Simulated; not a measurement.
**Single-point calculation, with input and output: YbN**

The run: single-point calculation of YbN (2 atoms in the cell). Method and program: DFT, PBE, plane waves, PAW, Ueff = 6 eV on Yb f.

The structure was built on a prototype by a generator; it need not be a known phase. Figures and captions count atoms from 1; the log counts them from 0 in places.

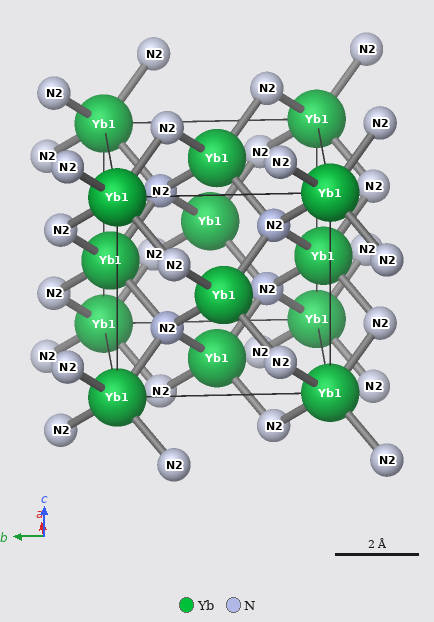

The structure (ball-and-stick view of the cell 4 times as large as that of the calculation, set on its symmetry axes, seen at an oblique angle; neighbours outside the cell are drawn fainter; atoms are numbered from 1 in the order of the input).

### The input
```yaml
crystal:
  lattice:
    - [0.0, 2.5811819695, 2.5811819695]
    - [2.5811819695, 0.0, 2.5811819695]
    - [2.5811819695, 2.5811819695, 0.0]
  atoms:
    - { symbol: Yb, position: [0.0, 0.0, 0.0], spin: 1.0 }
    - { symbol: "N", position: [0.25, 0.25, 0.25] }
basis:
  ecutwfc: "30 meV"
  ecutrho_ratio: 4
kpoints:
  mp_grid: { grid: [8, 8, 8] }
hamiltonian:
  xc: pbe
  hubbard: { sites: [{ species: Yb, l: f, u_eff: 6.0 }] }
scf:
  occupations: { method: gaussian, width: 0.05 }
  max_iter: 50
output:
  forces: true
  stress: true
magnetization:
  spin_polarized: true
```

Run on 2 threads of Arm Neoverse V2, 24 GiB of memory available, shared host.

Launched with:
```bash
dft run input.yaml --threads 2 --pin off --max-ram 2662MiB --backend cpu --events-out ev --progress --plain --runs-dir out
```

### What the program printed
```
Error: inconsistent input (basis.ecutwfc, kpoints): the smallest per-k basis holds n_pw = 0 plane waves (k-point 1, counted from 0 among those solved) but the deck needs at least 16 band(s) per channel, and no run solves more bands than the smallest per-k basis has plane waves; raise basis.ecutwfc until the smallest per-k basis, which caps the automatic band count, holds at least 16 plane waves
```

### Outcome

- outcome: refused by the program
- space group (tolerance 0.01 Å): F-43m (216)

### Diagnosis

This input holds a deliberate fault: a cutoff in the wrong unit (`basis.ecutwfc`). The program refused the input: “inconsistent input (basis.ecutwfc, kpoints): the smallest per-k basis holds n_pw = 0 plane waves (k-point 1, counted from 0 among those solved) but the deck needs at least 16 band(s) per channel, and no run solves more bands than the smallest per-k basis has plane waves …”

The run behind this (2 atoms in its input) lasted 0.1 s of wall time on 2 threads of Arm Neoverse V2. The machine was shared, and the program was a development build.
